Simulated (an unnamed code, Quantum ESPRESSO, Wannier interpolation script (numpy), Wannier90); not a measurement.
# 2H CrTe2 monolayer: Hall conductivities by two programs, part 2 of 2

The same cell of 2H CrTe2 monolayer goes through two programs. Which numbers are robust?

unnamed code, and Quantum ESPRESSO with Wannier90; PBE, plane waves, spinors with spin–orbit coupling; Wannier interpolation.

So far. Step 7 (Interpolation on dense meshes): On the meshes from coarse to fine the spin Hall component z:xy at 100 K reads -0.013, -0.025 and -0.024 (hbar/e) e²/h. The value is small, and the last step changes it by about 8.6e-4.

## 8. Self-consistent run, Quantum ESPRESSO

Level of this step: PBE plane-wave DFT on spinors with spin-orbit coupling, PseudoDojo norm-conserving fully relativistic potentials (Quantum ESPRESSO).

The second program starts from the same cell and the same pattern of moments (typed as fractions of the valence charge, somewhat larger).

Starting order: parallel moments, majority spin along (0.00, 0.00, 1.00).

Input file scf.in:

```
&control
  calculation = 'scf', prefix = 'w', outdir = './tmp', pseudo_dir = './pseudo'
/
&system
  ibrav = 0, nat = 3, ntyp = 2
  ecutwfc = 80
  occupations = 'smearing', smearing = 'mp', degauss = 0.009996
  nbnd = 59
  noncolin = .true., lspinorb = .true.
  starting_magnetization(1) = 0.321, angle1(1) = 0.0000, angle2(1) = 0.0000
/
&electrons
  conv_thr = 1e-09, mixing_beta = 0.2, mixing_mode = 'plain', electron_maxstep = 100
/
CELL_PARAMETERS angstrom
 3.65891134 -0.00000000 0.00000000
 -1.82945567 3.16871017 0.00000000
 0.00000000 0.00000000 16.59000000
ATOMIC_SPECIES
 Cr 1.0 Cr.upf
 Te 1.0 Te.upf
ATOMIC_POSITIONS crystal
 Cr 0.00000000 -0.00000000 0.50000000
 Te 0.33333333 0.66666667 0.60198881
 Te 0.33333333 0.66666667 0.39801119
K_POINTS automatic
 7 7 1 0 0 0
```

Run with:

```
OMP_NUM_THREADS=1 mpirun -n 4 pw.x -nk 4 -in scf.in > scf.out
```

The program printed:

```text
[excerpt: banner, timings and solver notes left out]
Program PWSCF v.7.5 starts
     bravais-lattice index     =            0
     lattice parameter (alat)  =       6.9143  a.u.
     unit-cell volume          =    1298.0081 (a.u.)^3
     number of atoms/cell      =            3
     number of atomic types    =            2
     number of electrons       =        46.00
     number of Kohn-Sham states=           59
[...]
Called by *egterg:
     Called by h_psi:
     General routines
     Parallel routines
=------------------------------------------------------------------------------=
   JOB DONE.
=------------------------------------------------------------------------------=
=------------------------------------------------------------------------------=
   JOB DONE.
=------------------------------------------------------------------------------=
[key lines of the parts left out:]
total magnetization       =     0.00    -0.00     2.07 Bohr mag/cell
!    total energy              =    -597.24612934 Ry
the Fermi energy is     1.3536 ev
convergence has been achieved in  17 iterations
```

This step gave:

```yaml
fermi_energy: 1.354 eV
magnetization: 0, 0, 2.07 μB
absolute_magnetization: 3.34 μB
```

The run ends ferromagnetic, in the typed pattern.

## 9. Non-self-consistent run

This interface needs every point of a uniform mesh, without symmetry, and many empty states for the outer window.

Input file nscf.in:

```
&control
  calculation = 'nscf', prefix = 'w', outdir = './tmp', pseudo_dir = './pseudo', verbosity = 'low'
/
&system
  ibrav = 0, nat = 3, ntyp = 2
  ecutwfc = 80
  occupations = 'smearing', smearing = 'mp', degauss = 0.009996
  nbnd = 122
  noncolin = .true., lspinorb = .true.
  starting_magnetization(1) = 0.321, angle1(1) = 0.0000, angle2(1) = 0.0000
  nosym = .true., noinv = .true.
/
&electrons
  conv_thr = 1e-09, mixing_beta = 0.2, mixing_mode = 'plain', electron_maxstep = 100, diago_full_acc = .true.
/
CELL_PARAMETERS angstrom
 3.65891134 -0.00000000 0.00000000
 -1.82945567 3.16871017 0.00000000
 0.00000000 0.00000000 16.59000000
ATOMIC_SPECIES
 Cr 1.0 Cr.upf
 Te 1.0 Te.upf
ATOMIC_POSITIONS crystal
 Cr 0.00000000 -0.00000000 0.50000000
 Te 0.33333333 0.66666667 0.60198881
 Te 0.33333333 0.66666667 0.39801119
K_POINTS crystal
16
 0.0000000000 0.0000000000 0.0000000000 0.06250000
 0.0000000000 0.2500000000 0.0000000000 0.06250000
 0.0000000000 0.5000000000 0.0000000000 0.06250000
 ... (the rest of the uniform mesh)
```

Run with:

```
OMP_NUM_THREADS=1 mpirun -n 4 pw.x -nk 4 -in nscf.in > nscf.out
```

The program printed:

```text
[excerpt: banner, timings and solver notes left out]
[banner, memory and clock lines left out]
     bravais-lattice index     =            0
     lattice parameter (alat)  =       6.9143  a.u.
     unit-cell volume          =    1298.0081 (a.u.)^3
     number of atoms/cell      =            3
     number of atomic types    =            2
     number of electrons       =        46.00
     number of Kohn-Sham states=          122
     kinetic-energy cutoff     =      80.0000  Ry
     charge density cutoff     =     320.0000  Ry
[...]
13.6429  13.6582  13.7451  13.8309  15.3044  15.4297  15.8599  15.9029
    16.6692  16.7448  16.8996  16.9009  17.0076  17.1693  17.2825  17.3000
    17.3097  17.4315  17.8577  18.0564  18.1544  18.2220  18.6430  18.7150
    19.8352  19.9083  20.1005  20.1050  20.3003  20.3418  20.3754  20.4773
    20.5467  20.5716
     the Fermi energy is     1.3830 ev
     (compare with:     1.3536 eV, computed in scf)
     XML data file, pseudopotentials, collected wavefunctions
```

## 10. The interface to Wannier90

Overlaps between neighbouring points give spreads and the position operator; the spin matrices serve the spin current.

Input file pw2wan.in:

```
&inputpp
  outdir = './tmp', prefix = 'w', seedname = 'w'
  write_mmn = .true., write_amn = .true., write_spn = .true., spn_formatted = .true.
/
```

Run with:

```
OMP_NUM_THREADS=1 mpirun -n 4 pw2wannier90.x -in pw2wan.in > pw2wannier90.out
```

The program printed:

```text
[excerpt: banner, timings and solver notes left out]
[banner, memory and clock lines left out]
     Reading nscf_save data
     ./tmp/w.save/
     IMPORTANT: XC functional enforced from input :
     Exchange-correlation= PBE
                           (   1   4   3   4   0   0   0)
     Any further DFT definition will be discarded
     Please, verify this is what you really want
     Reading collected, re-writing distributed wavefunctions
      Spin CASE ( non-collinear )
  Wannier mode is: standalone
  -----------------
  *** Reading nnkp
  -----------------
[...]
0.000000    0.000000    2.267068  2  1  1    1.000000
[... cut ...]
  *** Compute  A projections
  Number of local k points =       16
  AMN calculated
  ---------------
  *** Compute  M
  ---------------
  Number of local k points =       16
  MMN calculated
  ------------------
  *** Compute  Spin
  ------------------
  Number of local k points =       16
  SPIN calculated
  *** Orbital terms are not computed
  *** SHC terms are not computed
  ----------------
  *** Write bands
  ----------------
  *** Plot info is not printed
  *** Parity info is not printed
  ------------
  *** Stop pp
  ------------
     Internal routines:
     Internal routines:
```

## 11. Wannier90

The subspace is chosen for smoothness across the zone with the frozen states kept; with no localisation steps the functions are the projections of the trial orbitals on that subspace.

Input file w.win:

```
num_wann = 28
num_bands = 94
exclude_bands = 1-28
dis_win_max = 19.76
dis_froz_max = 4.35
dis_num_iter = 100
dis_conv_tol = 1e-7
dis_mix_ratio = 0.8
num_iter = 0
conv_tol = 1e-6
conv_window = 4
num_print_cycles = 50
guiding_centres = true
spinors = true
spn_formatted = true
write_u_matrices = true
begin projections
f=0.000000,-0.000000,0.500000:s;d
f=0.333333,0.666667,0.601989:s;p
f=0.333333,0.666667,0.398011:s;p
end projections
begin unit_cell_cart
ang
 3.65891134 -0.00000000 0.00000000
 -1.82945567 3.16871017 0.00000000
 0.00000000 0.00000000 16.59000000
end unit_cell_cart
begin atoms_frac
Cr 0.00000000 -0.00000000 0.50000000
Te 0.33333333 0.66666667 0.60198881
Te 0.33333333 0.66666667 0.39801119
end atoms_frac
mp_grid = 4 4 1
begin kpoints
 0.0000000000 0.0000000000 0.0000000000
 0.0000000000 0.2500000000 0.0000000000
 0.0000000000 0.5000000000 0.0000000000
 ... (the rest of the uniform mesh)
end kpoints
```

Run with:

```
OMP_NUM_THREADS=1 mpirun -n 4 wannier90.x w > wannier90.out
```

The program printed:

```text
[excerpt: banners, tables of k-points and intermediate centres left out]
                                    SYSTEM
                                    ------
                              Lattice Vectors (Ang)
                    a_1     3.658911  -0.000000   0.000000
                    a_2    -1.829456   3.168710   0.000000
                    a_3     0.000000   0.000000  16.590000
                   Unit Cell Volume:     192.34495  (Ang^3)
                        Reciprocal-Space Vectors (Ang^-1)
                    b_1     1.717228   0.991442  -0.000000
[...]
 All done: wannier90 exiting
```

Wannier90's subspace iteration was stopped at its cap, which is common practice; the check of the interpolation is the first test of the model.

This step gave:

- gauge-invariant spread: 35.15 Å²
- diagonal spread: 0.08281 Å²
- off-diagonal spread: 13.73 Å²
- total spread: 48.96 Å²

Interpolated by postw90 (geninterp) along a path through the zone, the model misses the run's bands near the Fermi energy by 29 meV r.m.s. (175 meV at most).

## 12. Sums over the zone

The same sums are made on Wannier90's model.

A script takes Wannier90's subspace and gauge as they are, with no iterations of its own, and reads the exact spin matrices. Pairs of states closer than 0.02 eV are damped in the spin and orbital sums (the key broadening serves the optics alone). Meshes are rounded to multiples of the Wannier mesh, and the results are averaged over the point group, which imposes its zeros and equalities. The cell holds 16.6 Å along the normal, vacuum included. Logs give S/cm of that cell; tables and results give the sheet's conductance, and components with a current or field along the normal have no meaning. The axis is that of the majority spin, which the programs print as a positive magnetization.

Input file berry.in:

```
seed = w
model = wannier90
reduce_mesh = true
fermi_energy = 1.35360
temperature = 100
threads = 4
electrons = 18
moments = -0.000 0.000 2.474  0.000 -0.000 -0.186  -0.000 0.000 -0.186
meshes = 52 52 1  112 112 1  164 164 1
outer_window = -11.33 19.76
frozen_window = -11.33 4.35
broadening = 0.2
plane = -0.5 -0.5 -0.0  1 0 0  0 1 0
plane_points = 61
node_window = 0.2
node_mesh = 14
```

Run with:

```
python berry.py berry.in
```

The program printed:

```text
Wannier interpolation of Berry-phase quantities

 bands 94, functions 28, k-points 16 (4 4 1), neighbours 8
 states in the outer window: 84 to 93; frozen: 25 to 25
 subspace: Omega_I = 35.1474 A^2 [...]; least singular value of the projections 3.59e-01; [...]; share on the trial orbitals 0.9436
 total spread 48.9588 A^2
   n      centre (A)                     spread (A^2)
   1   -0.0307    0.0181    8.2949     2.1887
   2   -0.3030    0.1759    8.2954     2.4949
   3    0.0003   -0.0002    8.2950     0.8245
   4    0.0075   -0.0043    8.2950     1.3616
   5    0.0000   -0.0043    8.2950     0.7870
   6   -0.0033    0.0002    8.2950     0.9969
[...]
sums are averaged over 12 operations of the point group (6 with time reversal)
 Fermi level of the model for 18 electrons at 100 K: 1.3421 eV (-12 meV from the typed one)
 model ready after 1 s

 anomalous Hall conductivity at the Fermi level (S/cm)
   mesh            T = 0: yz          zx          xy    |  T: yz          zx          xy       seconds   points summed
   52   52    1          0.0         0.0       -38.8  |         0.0         0.0       -37.7       0.9      2704
  112  112    1          0.0         0.0       -33.6  |         0.0         0.0       -34.0       0.8      2320
  164  164    1          0.0         0.0       -34.9  |         0.0         0.0       -34.7       1.7      4816
 mesh 52 52 1: spin Hall z:xy x:yz y:zx      13.7      -4.6      -4.1; orbital      91.5     -13.5      41.8; Nernst   0.000   0.000  -0.041
 mesh 112 112 1: spin Hall z:xy x:yz y:zx      13.0      -4.7      -4.2; orbital      92.7     -13.4      41.6; Nernst   0.000   0.000  -0.025
 mesh 164 164 1: spin Hall z:xy x:yz y:zx      13.2      -4.6      -4.2; orbital      92.6     -13.4      41.4; Nernst   0.000   0.000  -0.032
 largest part removed by the averaging on the shifted mesh 52 52 1 (noise of model and mesh): ahc 0, shc 0, ohc 4

 at the Fermi level, T = 100 K: states below 18.000, density of states 3.154 /eV a cell
 anomalous Nernst conductivity yz zx xy (A/(m K)):     0.000     0.000    -0.032
 plasma energies xx yy zz (eV):    1.644    1.644    0.000
 spin moment of the model (muB):    0.000    0.000    2.063
 orbital moment about the atoms (muB):   0.0000   0.0000   0.0267
 spin Hall conductivity ((hbar/e) S/cm); rows current, columns field
   x         0.0        0.0        0.0
             0.0        0.0       -4.6
             0.0        4.2        0.0
   y         0.0        0.0        4.6
             0.0        0.0        0.0
            -4.2        0.0        0.0
   z         0.0       13.2        0.0
           -13.2        0.0        0.0
             0.0        0.0        0.0
 orbital (atom-centred) Hall conductivity ((hbar/e) S/cm); rows current, columns field
   x         0.0        0.0        0.0
             0.0        0.0      -13.4
             0.0      -41.4        0.0
   y         0.0        0.0       13.4
             0.0        0.0        0.0
            41.4        0.0        0.0
   z         0.0       92.6        0.0
           -92.6        0.0        0.0
             0.0        0.0        0.0
[...]
curvature map on 61 x 61 points: largest |Omega| x y z (A^2)        0.0        0.0      108.3

 touching points of neighbouring bands within 0.2 eV: 0 found (0 s; the search isn't exhaustive)
    k (fractional)              lower band  E-EF (eV)  Chern number

 done after 6 s
```

Elapsed: 6.2 s, on 4 threads; peak memory 0.14 GiB.

The model follows the run's bands within 1.5 eV of the Fermi energy to 29 meV r.m.s. and 175 meV at worst, inside the 50 and 400 meV that were set as limits.

On the meshes from coarse to fine the Hall conductance at 100 K reads -0.162, -0.146 and -0.148 e²/h. The last step changes it by about 2 %.

On the meshes from coarse to fine the spin Hall component z:xy at 100 K reads 0.059, 0.056 and 0.057 (hbar/e) e²/h. The value is small, and the last step changes it by about 8.6e-4.

## 13. Side by side

Potentials: norm-conserving in the unnamed code, norm-conserving in Quantum ESPRESSO (PseudoDojo in both, but not the same files for Te). Cutoffs 1020 and 1088.5 eV, self-consistent meshes 7×7×1 and 7×7×1, smearing 0.05 and 0.136 eV.

```csv
quantity,unnamed code,Quantum ESPRESSO
"Hall conductivity, xy (e²/h)",-0.113,-0.148
spin Hall conductivity ((hbar/e) e²/h),-0.024,0.057
"miss along the path near the Fermi energy, r.m.s. (eV)",0.02963,0.0293
```

The runs together. The anomalous Hall conductivity by shift of the Fermi energy, zero at the neutral filling:

```csv
shift of the Fermi energy (eV),unnamed code (e²/h),Quantum ESPRESSO (e²/h)
-1.4,1.54,1.07
-1.2,0.656,0.489
-1.0,0.04,0.084
-0.8,0.639,0.65
-0.6,1.40,1.57
-0.4,0.114,0.141
-0.2,0.069,0.057
0.0,-0.113,-0.149
0.2,-0.086,0.006
0.4,-0.097,-0.034
0.6,-0.152,-0.101
0.8,-0.222,-0.188
1.0,0.463,2.16
1.2,-0.617,-0.702
1.4,-0.707,-0.717
```

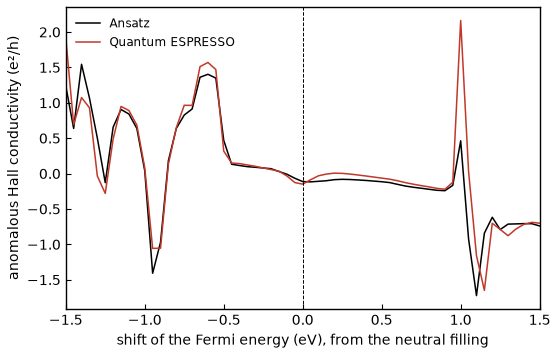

Anomalous Hall conductivity against shift of the Fermi energy.

## 14. A check by hand

The log gives -34.7 S/cm for a cell 16.59 Å high. A sheet's conductance is that value times the height: -34.7 S/cm × 16.59×10⁻⁸ cm = -0.575×10⁻⁵ S. One quantum is e²/h = 3.874×10⁻⁵ S, so the sheet carries -0.148 e²/h, whatever the vacuum.

## 15. Results

| Property | Result |
| --- | --- |
| Hall conductivity, xy, the unnamed code | -0.113 e²/h |
| Hall conductivity, xy, Quantum ESPRESSO | -0.148 e²/h |
| spin Hall conductivity, the unnamed code | -0.024 (hbar/e) e²/h |
| spin Hall conductivity, Quantum ESPRESSO | 0.057 (hbar/e) e²/h |

The Hall conductivities, -0.113 and -0.148, differ by 24 % of the larger, more than the last mesh step of either sum. The cause can lie in the models or in the self-consistent states themselves; these runs don't tell which. The spin Hall conductivities, -0.024 and 0.057, differ by 142 % of the larger, more than the last mesh step of either sum. The cause can lie in the models or in the self-consistent states themselves; these runs don't tell which. In doubt for the unnamed code: the Hall value (on a common mesh another Wannier model of this state gives 0.0285 against -0.112 for one component) and the spin Hall value (on a common mesh another Wannier model of this state gives -0.205 against -0.0253 for one component). A shift of the Fermi energy by ±0.1 eV moves the largest component of the unnamed-code model between -0.117 and -0.009 e²/h, so doping, disorder or another functional can change it much. In doubt for Quantum ESPRESSO: the spin Hall value (on a common mesh the model from a second program gives -0.0244 against 0.0565 for one component). Over the scan the two curves (xy) lie furthest apart at a shift of 1.00 eV (0.463 against 2.16), which is 79 % of the larger curve's peak. Both models are summed by one script on like meshes, so this tests the states and the Wannier functions, not the sum. The spin operators differ too: projected for the unnamed code, exact for Quantum ESPRESSO. The self-consistent runs give net moments of 2.07 and 2.07 μB a cell. In the results only the spin Hall component with the spin along the moments is given; where spin–orbit splittings are small, it also hangs on the damping of close pairs (0.02 eV here). Only the intrinsic part is computed; wherever there are carriers, scattering adds side-jump and skew parts of either sign. The typed magnetic state was kept; it was not shown to be the lowest, and a real sample may order otherwise.

[Logs and program files are shortened in this print: banners, set-up blocks, solver, clock and traceback lines can be left out without a mark of their own.]

[Logs are printed without paths, hosts, clocks, repeated set-up lines and the standing remarks that a program may print on its own settings, such as how far it seeks lower states.]

[Hosts, paths, dates, database ids (printed as entryN), source tags and the programs' standing remarks are cut or masked in the printed files.]

[Where a cell is said to come from a database of computed structures, the database is the Materials Project.]

[Lattice constants of own cells that a recipe calls measured were typed without a cited source.]
